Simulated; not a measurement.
# B3F2: a trial structure relaxed, part 3 of 3

The task: take a trial cell of B3F2 to zero force and stress.

DFT PBE, scalar-relativistic, plane waves, PAW. Earlier steps stand in the parts before.

## Step 5: Spin check on a coarse mesh

input.yaml reads:

```yaml
crystal:
  lattice:
    - [4.1647268124, 0.0, 0.0]
    - [0.0, 4.1647268124, 0.0]
    - [0.0, 0.0, 4.1647268124]
  atoms:
    - { symbol: B, position: [0.5, 0.0, 0.0] }
    - { symbol: B, position: [0.0, 0.5, 0.0] }
    - { symbol: B, position: [0.0, 0.0, 0.5] }
    - { symbol: F, position: [0.0, 0.0, 0.0], spin: 1.0 }
    - { symbol: F, position: [0.5, 0.5, 0.5], spin: 1.0 }
basis:
  ecutwfc: 420
kpoints:
  mp_grid: { grid: [4, 4, 4] }
hamiltonian:
  xc: pbe
scf:
  occupations: { method: gaussian, width: 0.1 }
  lower_state_search: "off"
output:
  forces: true
  stress: true
  eigenvalues: true
  populations: true
magnetization:
  spin_polarized: true
```

On the command line:

```
$ dft run input.yaml --threads 1 --pin off --max-ram 2560MiB --backend cpu --events-out ev --progress --plain --runs-dir out
```

The log of the run, shortened:

```text
[...]
SCF converged after 19 iterations
Magnetization: 0.2344 μB (11.6172 up, 11.3828 down)
Absolute magnetization: 0.2345 μB (∫|ρ↑−ρ↓|, with the PAW one-centre terms)
Spin contamination: 0.0002 ħ² per cell (⟨S²⟩ above its minimum at these occupations)
[...]
  k-point 0 ↑: bands = ["-22.7755", "-18.9102", "-5.2565", "-5.2565", "-5.2565", "-4.4140", "-0.8266", "-0.8266", "-0.5932", "-0.5932", "-0.5932", "3.8944", "3.8944", "3.8944", "4.9673", "4.9673", "4.9673", "8.0350"]
[...]
--- Löwdin populations: 5 sites ---
  site symbol       q [e]    m [muB]
     0      B      2.7752     0.0744
     1      B      2.7752     0.0744
     2      B      2.7752     0.0744
     3      F      7.1829     0.0029
     4      F      7.4220     0.0046
  spilling = 0.003016 (of n_electrons = 23.000000)
```

It took 2.5 s on 1 thread of Intel Xeon Platinum 8488C (Sapphire Rapids), shared host; peak memory 0.35 GiB.

Site by site:

| atom | moment in the atom's sphere (μB) | Löwdin electrons |
| --- | --- | --- |
| B1 | 0.03 | 2.78 |
| B2 | 0.03 | 2.78 |
| B3 | 0.03 | 2.78 |
| F4 | 0.00 | 7.18 |
| F5 | 0.01 | 7.42 |

The same cell is solved with trial moments on F. The largest site moment that stays is 0.03 μB and the cell's total 0.23 μB. The workflow keeps spin only above 0.25 μB on a site, so the next run goes without spin.

## Step 6: Relaxation on the finer mesh

The end of the coarse run is made exact in the group found at a tolerance of 0.06 Å and reduced to its primitive cell.

input.yaml reads:

```yaml
crystal:
  lattice:
    - [4.1647268124, 0.0, 0.0]
    - [0.0, 4.1647268124, 0.0]
    - [0.0, 0.0, 4.1647268124]
  atoms:
    - { symbol: B, position: [0.5, 0.0, 0.0] }
    - { symbol: B, position: [0.0, 0.5, 0.0] }
    - { symbol: B, position: [0.0, 0.0, 0.5] }
    - { symbol: F, position: [0.0, 0.0, 0.0] }
    - { symbol: F, position: [0.5, 0.5, 0.5] }
basis:
  ecutwfc: 420
kpoints:
  mp_grid: { grid: [10, 10, 10] }
hamiltonian:
  xc: pbe
scf:
  occupations: { method: gaussian, width: 0.1 }
output:
  forces: true
  stress: true
  eigenvalues: true
  write_density: true
  write_potential: true
  elf: true
  volumetric_format: npy
relax:
  adjacent_minimum: "off"
  f_tol: 0.01
  max_steps: 80
  cell: { stress_tol: 0.05 }
```

On the command line:

```
$ dft run input.yaml --threads 1 --pin off --max-ram 2560MiB --backend cpu --events-out ev --progress --plain --runs-dir out
```

The log of the run:

```text
Warning: RAYON_NUM_THREADS=1 ignored (pool sized by the plan → 1); use --threads N
Engine: dft, x86_64-unknown-linux-gnu
Pseudopotentials: kind: paw
Pseudopotential: B, paw, valence charge 3, recommended cutoff 420 eV (normal), B.paw
Pseudopotential: F, paw, valence charge 7, recommended cutoff 420 eV (normal), F.paw
Functional definition: PBE
  parameter kappa = 0.804
  parameter beta = 0.06672455060314922
  exchange = pbe_x(kappa = kappa, mu = beta*pi^2/3)
  correlation = pbe_c(beta = beta)
Crystal: 5 atoms, lattice volume = 72.237 Å³
Basis set: ecut = 420 eV, 1365 PW (Γ), exchange–correlation on 60×60×60 points (8 copies of the dense FFT grid, shifted against one another)
Bands: 17, of which v1, the nominal top of the filled ones, is band 12 counted from 1 (11 counted from 0)
Symmetry: 48 space group operations
Space group: Pm-3m (ITA 221), of the structure as read, at distance tolerance 4.2e-5 Å
k-points: 56 of 1000
Non-local potential: B, projectors of the file, l = 0: 2, l = 1: 2, l = 2: 1
Non-local potential: F, projectors of the file, l = 0: 2, l = 1: 2, l = 2: 1
PAW form: soft (Blöchl's): semilocal exchange-correlation on the pseudo side does not see the compensation charge
PAW one-centre angular grid: B, 110 points (default); XC on 64 Gauss nodes
PAW one-centre angular grid: F, 110 points (default); XC on 64 Gauss nodes
Initial density: superposition of atomic densities (neutral atoms: chi_scale 0, normalization atom), corrected by the library's trained network
Initial wavefunctions: pseudopotential atomic-orbital guess
Functional: x = pbe(κ = 0.804, μ = 0.2195149727645171), c = pbe(β = 0.06672455060314922)
SCF iter   1: F=—  HF=-2069.157437 eV  |F-HF|=—  |Δ(HF+E_count)|=         —  Δρ=8.66e-3  dr2=4.60e-2  ethr=1.77e-3  ⟨swp⟩=5.1  Hψ=4185  notcnv=0
preconditioner: auto → Kerker (q_TF=auto, 2.255 Å⁻¹)  [metal: Δε(μ)=0.038 eV  Ē_g=6.315 eV  σ=0.100 eV  W_gap=0.21  n_scr=18 (ndim 8)  ℏωp=19.0 eV  f_vac=0.000  D(μ)=0.79/eV (n_scr^D=0)]
SCF iter   2: F=—  HF=-2069.152192 eV  |F-HF|=—  |Δ(HF+E_count)|=   5.25e-3  Δρ=3.37e-3  dr2=1.04e-2  ethr=2.00e-4  ⟨swp⟩=1.1  Hψ=1408  notcnv=0
SCF iter   3: F=—  HF=-2069.151084 eV  |F-HF|=—  |Δ(HF+E_count)|=   1.11e-3  Δρ=8.03e-4  dr2=7.19e-4  ethr=4.53e-5  ⟨swp⟩=1.0  Hψ=900  notcnv=0  defer=7
SCF iter   4: F=—  HF=-2069.150977 eV  |F-HF|=—  |Δ(HF+E_count)|=   1.07e-4  Δρ=1.55e-4  dr2=2.20e-5  ethr=3.13e-6  ⟨swp⟩=2.3  Hψ=1421  notcnv=0  defer=8
SCF iter   5: F=—  HF=-2069.150901 eV  |F-HF|=—  |Δ(HF+E_count)|=   7.52e-5  Δρ=5.41e-5  dr2=1.97e-6  ethr=9.57e-8  ⟨swp⟩=2.5  Hψ=1442  notcnv=0  defer=10
SCF iter   6: F=—  HF=-2069.150903 eV  |F-HF|=—  |Δ(HF+E_count)|=   1.45e-6  Δρ=1.11e-5  dr2=1.51e-7  ethr=8.55e-9  ⟨swp⟩=2.4  Hψ=1374  notcnv=0  defer=10
SCF iter   7: F=-2069.150903 eV  HF=-2069.150903 eV  |F-HF|=8.75e-10  |Δ(HF+E_count)|=   5.75e-8  Δρ=2.83e-6  dr2=1.12e-8  ethr=4.35e-10  ⟨swp⟩=9.2  Hψ=5075  notcnv=0
SCF 1 converged in 7 iterations: F = -2069.150903 eV  dr2 = 1.12e-8
relax step   1: F+E_penalty+E_count = -2069.15090289 eV  Δ(F+E_penalty+E_count) = +0.000e0 eV  max|allowed force component| = 6.803e-29 eV/Å  Δτ_max = 0.0000 Å  P = -0.232 GPa  Ω = 72.237 Å³  (7 SCF iters, dr2 threshold 1.00e-7 eV, accepted)
Crystal: 5 atoms, lattice volume = 71.943 Å³
Initial density: handed on by an earlier stage of this run
Initial wavefunctions: those handed on with the density
iter 1 solved again at ethr=6.71e-7 eV; its pass at ethr=3.10e-3 eV (dr2=1.54e-4 eV) is discarded
SCF iter   1: F=—  HF=-2069.151964 eV  |F-HF|=—  |Δ(HF+E_count)|=         —  Δρ=4.21e-4  dr2=1.69e-4  ethr=6.71e-7  ⟨swp⟩=2.1  Hψ=5601  notcnv=0
preconditioner: auto → Kerker (q_TF=auto, 2.256 Å⁻¹)  [metal: Δε(μ)=0.088 eV  Ē_g=6.362 eV  σ=0.100 eV  W_gap=0.45  n_scr=18 (ndim 8)  ℏωp=19.1 eV  f_vac=0.000  D(μ)=0.72/eV (n_scr^D=0)]
SCF iter   2: F=—  HF=-2069.151940 eV  |F-HF|=—  |Δ(HF+E_count)|=   2.37e-5  Δρ=1.93e-4  dr2=4.13e-5  ethr=6.71e-7  ⟨swp⟩=1.0  Hψ=952  notcnv=0
SCF iter   3: F=—  HF=-2069.151845 eV  |F-HF|=—  |Δ(HF+E_count)|=   9.49e-5  Δρ=3.78e-5  dr2=1.93e-6  ethr=1.80e-7  ⟨swp⟩=1.1  Hψ=984  notcnv=0
iter 4 did not close the SCF: its close was put off for the readings that it lacked (scf_convergence_deferred on its scf_iter line)
SCF iter   4: F=-2069.151845 eV  HF=-2069.151845 eV  |F-HF|=3.64e-9  |Δ(HF+E_count)|=   2.80e-7  Δρ=1.27e-5  dr2=1.12e-7  ethr=8.38e-9  ⟨swp⟩=2.6  Hψ=1372  notcnv=0
iter 5 did not close the SCF: its close was put off for the readings that it lacked (scf_convergence_deferred on its scf_iter line)
SCF iter   5: F=-2069.151845 eV  HF=-2069.151845 eV  |F-HF|=1.99e-8  |Δ(HF+E_count)|=   1.56e-8  Δρ=6.03e-6  dr2=3.21e-8  ethr=4.87e-10  ⟨swp⟩=2.9  Hψ=1581  notcnv=0
SCF iter   6: F=-2069.151845 eV  HF=-2069.151845 eV  |F-HF|=7.95e-10  |Δ(HF+E_count)|=  3.68e-10  Δρ=1.16e-6  dr2=2.30e-9  ethr=1.40e-10  ⟨swp⟩=4.2  Hψ=4658  notcnv=0
SCF 2 converged in 6 iterations: F = -2069.151845 eV  dr2 = 2.30e-9
relax step   2: F+E_penalty+E_count = -2069.15184512 eV  Δ(F+E_penalty+E_count) = -9.422e-4 eV  max|allowed force component| = 6.850e-30 eV/Å  Δτ_max = 0.0000 Å  P = -0.053 GPa  Ω = 71.943 Å³  energy of the carried Pulay correction = +6.797e-4 eV  (6 SCF iters, dr2 threshold 1.35e-7 eV, accepted)
Crystal: 5 atoms, lattice volume = 71.855 Å³
iter 1 solved again at ethr=5.85e-8 eV; its pass at ethr=3.10e-3 eV (dr2=1.35e-5 eV) is discarded
SCF iter   1: F=—  HF=-2069.152150 eV  |F-HF|=—  |Δ(HF+E_count)|=         —  Δρ=1.26e-4  dr2=1.49e-5  ethr=5.85e-8  ⟨swp⟩=2.1  Hψ=5605  notcnv=0
preconditioner: auto → Kerker (q_TF=auto, 2.257 Å⁻¹)  [metal: Δε(μ)=0.090 eV  Ē_g=6.371 eV  σ=0.100 eV  W_gap=0.46  n_scr=18 (ndim 8)  ℏωp=19.1 eV  f_vac=0.000  D(μ)=0.72/eV (n_scr^D=0)]
SCF iter   2: F=—  HF=-2069.152063 eV  |F-HF|=—  |Δ(HF+E_count)|=   8.67e-5  Δρ=5.78e-5  dr2=3.70e-6  ethr=5.85e-8  ⟨swp⟩=1.0  Hψ=952  notcnv=0
SCF iter   3: F=—  HF=-2069.152063 eV  |F-HF|=—  |Δ(HF+E_count)|=   6.13e-7  Δρ=1.11e-5  dr2=1.67e-7  ethr=1.61e-8  ⟨swp⟩=1.1  Hψ=984  notcnv=0
SCF iter   4: F=—  HF=-2069.152063 eV  |F-HF|=—  |Δ(HF+E_count)|=   2.41e-8  Δρ=3.88e-6  dr2=1.09e-8  ethr=7.25e-10  ⟨swp⟩=2.6  Hψ=1376  notcnv=0
iter 5 did not close the SCF: its close was put off for the readings that it lacked (scf_convergence_deferred on its scf_iter line)
SCF iter   5: F=-2069.152063 eV  HF=-2069.152063 eV  |F-HF|=1.88e-9  |Δ(HF+E_count)|=   1.24e-9  Δρ=1.84e-6  dr2=3.04e-9  ethr=4.73e-11  ⟨swp⟩=2.9  Hψ=1597  notcnv=0
SCF iter   6: F=-2069.152063 eV  HF=-2069.152063 eV  |F-HF|=7.96e-11  |Δ(HF+E_count)|=  4.37e-11  Δρ=3.52e-7  dr2=2.18e-10  ethr=1.32e-11  ⟨swp⟩=4.0  Hψ=4539  notcnv=0
SCF 3 converged in 6 iterations: F = -2069.152063 eV  dr2 = 2.18e-10
relax step   3: F+E_penalty+E_count = -2069.15206254 eV  Δ(F+E_penalty+E_count) = -2.174e-4 eV  max|allowed force component| = 7.540e-30 eV/Å  Δτ_max = 0.0000 Å  P = +0.000 GPa  Ω = 71.855 Å³  energy of the carried Pulay correction = +8.826e-4 eV  (6 SCF iters, dr2 threshold 7.14e-9 eV, accepted)
Initial wavefunctions: pseudopotential atomic-orbital guess (no wavefunctions were taken with the density)
iter 1 solved again at ethr=2.85e-8 eV; its pass at ethr=3.10e-3 eV (dr2=6.55e-6 eV) is discarded
SCF iter   1: F=—  HF=-2069.151341 eV  |F-HF|=—  |Δ(HF+E_count)|=         —  Δρ=3.95e-5  dr2=1.70e-7  ethr=2.85e-8  ⟨swp⟩=3.0  Hψ=7170  notcnv=0
preconditioner: auto → Kerker (q_TF=auto, 2.257 Å⁻¹)  [metal: Δε(μ)=0.090 eV  Ē_g=6.372 eV  σ=0.100 eV  W_gap=0.47  n_scr=18 (ndim 8)  ℏωp=19.1 eV  f_vac=0.000  D(μ)=0.72/eV (n_scr^D=0)]
SCF iter   2: F=—  HF=-2069.151256 eV  |F-HF|=—  |Δ(HF+E_count)|=   8.47e-5  Δρ=1.70e-5  dr2=2.74e-8  ethr=7.39e-10  ⟨swp⟩=2.0  Hψ=1584  notcnv=0
SCF iter   3: F=—  HF=-2069.151256 eV  |F-HF|=—  |Δ(HF+E_count)|=   4.04e-8  Δρ=3.73e-6  dr2=2.47e-9  ethr=1.19e-10  ⟨swp⟩=2.0  Hψ=1448  notcnv=0
SCF iter   4: F=—  HF=-2069.151256 eV  |F-HF|=—  |Δ(HF+E_count)|=   2.33e-9  Δρ=3.82e-7  dr2=5.50e-11  ethr=1.07e-11  ⟨swp⟩=2.0  Hψ=1597  notcnv=0
iter 5 did not close the SCF: its close was put off for the readings that it lacked (scf_convergence_deferred on its scf_iter line)
SCF iter   5: F=-2069.151256 eV  HF=-2069.151256 eV  |F-HF|=4.55e-13  |Δ(HF+E_count)|=  1.59e-11  Δρ=7.79e-8  dr2=4.50e-12  ethr=1.00e-12  ⟨swp⟩=1.0  Hψ=952  notcnv=0
SCF iter   6: F=-2069.151256 eV  HF=-2069.151256 eV  |F-HF|=9.09e-13  |Δ(HF+E_count)|=  1.36e-12  Δρ=2.03e-8  dr2=3.01e-13  ethr=1.00e-12  ⟨swp⟩=3.1  Hψ=3316  notcnv=0
SCF 4 converged in 6 iterations: F = -2069.151256 eV  dr2 = 3.01e-13
relax step   4: F+E_penalty+E_count = -2069.15125622 eV  Δ(F+E_penalty+E_count) = +8.063e-4 eV  max|allowed force component| = 5.069e-30 eV/Å  Δτ_max = 0.0000 Å  P = -0.024 GPa  Ω = 71.855 Å³  stress off target by 2.39e-2 GPa  SCF on the basis re-selected at this cell (its energy is not comparable with the rows above)  (6 SCF iters)
basis re-selected at this cell: Δ(F+E_penalty+E_count) = +8.063e-4 eV, ΔP = -0.024 GPa vs the last step (what re-selecting the basis moved, of the pressure what is left beyond the Pulay correction that the steps carried, after the strain that the cell walked since its last selection, with what the two solves' SCF thresholds leave and, on support functions, any second-order correction that the steps lacked; it is no measure of the basis error at this ecutwfc). This SCF's stress stands 2.39e-2 GPa from its target on what of the cell is left free (relax.cell.stress_tol is 5.00e-2 GPa) and its largest allowed force component is 5.07e-30 eV/Å (relax.f_tol is 1.00e-2 eV/Å): within both
SCF converged after 6 iterations
Free energy (F): -2069.151256 eV
Harris-Foulkes:  -2069.151256 eV  (|F-HF|=9.09e-13)
Internal energy: -2069.147681 eV  (E = F + TS)
E sigma→0 (E₀):  -2069.149468 eV
Entropy (-TS):   -0.003576 eV (-0.715 meV/atom)
Fermi energy:    2.405350 eV
--- Per-component energies (eV) ---
  E_band       = -123.215309
  E_kinetic    = 497.810284
  E_local      = -1496.591010  (includes V_loc(G=0)·N_el)
  E_nonlocal   = 201.436820
  E_hartree    = 553.492961
  E_xc         = -238.581897
  E_vxc        = -295.871647  (∫ρ·V_xc dr)
  E_paw        = -633.884420  (= ΣΔE_a)
  E_vpaw       = -136.989673  (= ΣTr[D̂ρ^β])
  E_aug_tail   = 0.004004  (compensation charges beyond the density's cutoff)
  E_ewald      = -952.834422
  E_smearing   = -0.003576  (= −TS)
  E_closure    = -0.000000  (closes the sum)
  Σ components = -2069.151256   (vs F -2069.151256, Δ=0.00e0)
--- Forces (eV/Å), atoms counted from 1 ---
  atom   1  B     -0.00000000    -0.00000000     0.00000000
  atom   2  B     -0.00000000     0.00000000    -0.00000000
  atom   3  B      0.00000000    -0.00000000     0.00000000
  atom   4  F     -0.00000000    -0.00000000    -0.00000000
  atom   5  F      0.00000000     0.00000000     0.00000000
  max |Σ_I F_I| component: 6.21e-30 eV/Å
--- Stress (GPa, compression-positive) ---
       -0.023883       0.000000       0.000000
        0.000000      -0.023883       0.000000
        0.000000       0.000000      -0.023883
  P = ⅓ Tr σ = -0.0239 GPa (-0.239 kbar)
--- Band table (eV; the first three rows and the last of 56) ---
  k-point 0: bands = ["-22.7947", "-18.8286", "-5.2687", "-5.2687", "-5.2687", "-4.3363", "-0.7278", "-0.7278", "-0.5182", "-0.5182", "-0.5182", "3.9888", "3.9888", "3.9888", "5.0782", "5.0782", "5.0782"]
  k-point 1: bands = ["-22.7939", "-18.8279", "-5.4384", "-5.2588", "-5.2588", "-4.1953", "-0.8539", "-0.7045", "-0.5134", "-0.5134", "-0.2523", "3.9362", "3.9849", "3.9849", "4.9741", "5.0027", "5.0027"]
  k-point 2: bands = ["-22.7920", "-18.8260", "-5.7471", "-5.2326", "-5.2326", "-3.9817", "-0.8460", "-0.6412", "-0.5012", "-0.5012", "0.1280", "3.8381", "3.9783", "3.9783", "4.7126", "4.8038", "4.8038"]
  k-point 55: bands = ["-22.7744", "-18.8012", "-5.9430", "-5.9430", "-5.9430", "-1.2725", "-1.2725", "-1.2725", "0.6534", "0.6534", "0.6534", "2.4894", "2.4894", "2.4894", "2.6147", "6.2117", "6.2117"]
--- Relaxed structure (3 steps of the walk, 3 accepted, 1 SCFs on fresh bases) ---
  F+E_penalty+E_count = -2069.15125622 eV   max|allowed force component| = 5.069e-30 eV/Å   (the final SCF, on the basis selected at the relaxed cell)
  cell:  # Å, volume = 71.8553 Å³
    - [4.157379104346354, -7.364668023626768e-34, 2.4876595115001794e-34]
    - [-7.364668023626768e-34, 4.157379104346354, 0.0]
    - [8.024708101613482e-36, 8.024708101613482e-36, 4.157379104346354]
  atoms:
    - { symbol: B, position: [0.5, 8.091168137788055e-39, -6.585834493893456e-39] }
    - { symbol: B, position: [-3.763333916591827e-39, 0.5, -6.585834479874965e-39] }
    - { symbol: B, position: [-3.763333927114502e-39, -1.0725501921880884e-38, 0.5] }
    - { symbol: F, position: [3.387000612211381e-38, 2.446167180867937e-39, -1.8816670122750765e-39] }
    - { symbol: F, position: [0.5, 0.5, 0.5] }
```

Run time: 11 s. Hardware: 1 thread of Intel Xeon Platinum 8488C (Sapphire Rapids), shared host; peak memory 0.42 GiB.

The steps of the relaxation:

| step | E - E(step 1) (eV/cell) | largest force component (eV/Å) | pressure (GPa) | volume (Å³) |
| --- | --- | --- | --- | --- |
| 1 | 0.0000 | 0.0000 | -0.23 | 72.24 |
| 2 | -0.0009 | 0.0000 | -0.05 | 71.94 |
| 3 | -0.0012 | 0.0000 | 0.00 | 71.86 |
| 4 | -0.0004 | 0.0000 | -0.02 | 71.86 |

Step 1 is the start. Step 4 repeats the geometry before it on a plane-wave basis chosen anew for that cell, so its energy need not be comparable with the rows above.

|  | before | after | change |
| --- | --- | --- | --- |
| a (Å) | 4.165 | 4.157 | -0.2 % |
| b (Å) | 4.165 | 4.157 | -0.2 % |
| c (Å) | 4.165 | 4.157 | -0.2 % |
| volume (Å³/atom) | 14.45 | 14.37 | -0.5 % |
| shortest distance (Å) | 2.082 | 2.079 | -0.2 % |
| space group (0.01 Å) | Pm-3m | Pm-3m | same |

Forces and stress were held to the start's 48 operations: a distortion of lower symmetry was not tested.

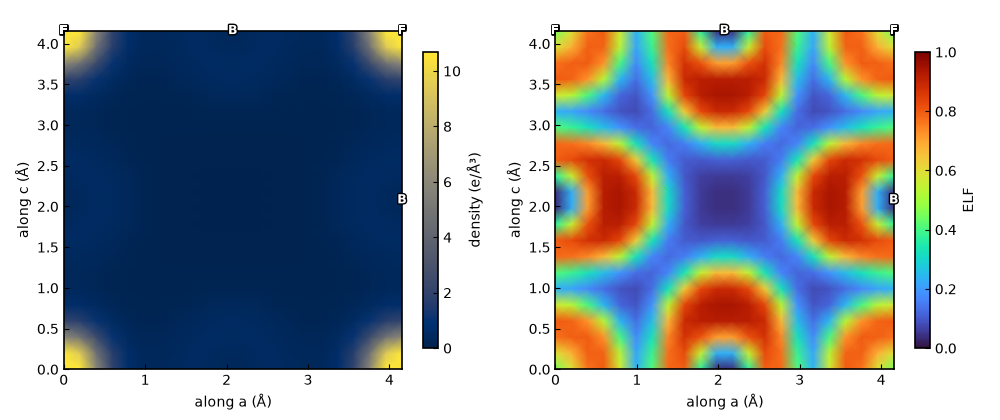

Density (left) and ELF (right) in a lattice plane of the grid's cell (edges 4.16 and 4.16 Å, at 0.000 of the third edge), which holds B and F. Only atoms in the plane are labelled; the density scale stops at 10.69 e/Å³. Both are smooth fields of the valence electrons: close to the nuclei they are not physical.

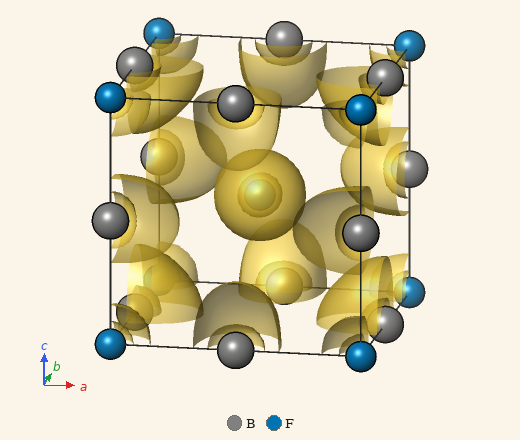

Surface of ELF = 0.75, drawn in one cell.

Maxima of ELF outside the ion cores: 0.94 beside B, off the lines to its neighbours, 0.7 Å from B; 0.81 in the shell around F, 0.6 Å from F.

## Step 7: Results

This closing draws on all 3 parts. Changes of volume or cell count from the first structure of part 1.

| quantity | value |
| --- | --- |
| symmetry at the end (tolerance 0.05 Å) | space group Pm-3m (No. 221) |
| conventional cell | a = 4.157 Å, b = 4.157 Å, c = 4.157 Å, α = 90.00°, β = 90.00°, γ = 90.00° |
| volume | 14.37 Å³/atom |
| energy over the elements (uncorrected; H, N, O, F and Cl as molecules) | +1.96 eV/atom |
| gap on the mesh | none (metal) |

The space group Pm-3m (No. 221) is kept, and the volume per atom grows by 26.1 % from the first guess. With a positive formation energy it can't be a ground state. No finished test with a distortion of lower symmetry is shown, so the end may be a saddle point. Some metallic runs here have no spin polarisation while others do, so their energies compare only roughly. Other magnetic orders were not searched.
